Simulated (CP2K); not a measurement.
# Oxygen difluoride: F 1s absorption

The F K edge of one free molecule of oxygen difluoride (OF₂), computed by linear-response time-dependent DFT in CP2K (PBE with 45 % exact exchange, aug-cc-pVTZ basis) at a relaxed geometry; the core level is corrected by the GW2X method. Each line is drawn as a Gaussian of 0.6 eV full width. The dashed line marks the ionisation threshold.

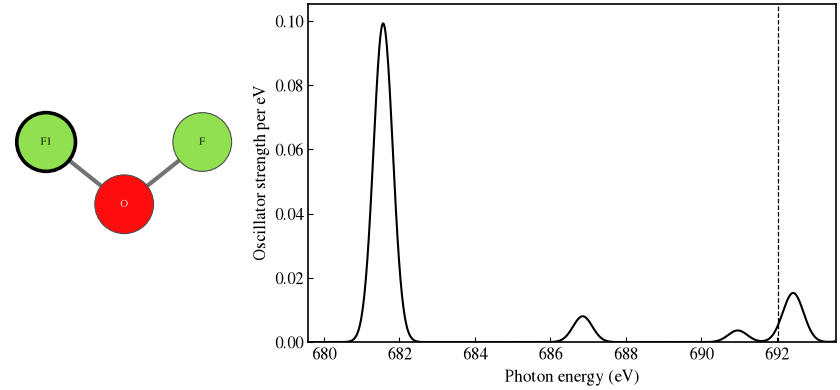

The first maximum lies at 681.6 eV, 10.5 eV below the threshold at 692.0 eV. F1 stands for two atoms with the same bonds; the curves are for one atom. Measured lines are widened by vibrations, which aren't included, and lines and thresholds may lie up to about 3 eV away. Past the threshold the finite basis replaces the continuum by separate lines, which shouldn't be read one by one.

Cost of the run (CP2K, core-level spectrum, PBEh(45%), all-electron, F2O, 3 atoms, basis aug-cc-pVTZ): 22 s of wall time on 2 threads of Arm Neoverse N1, shared host.
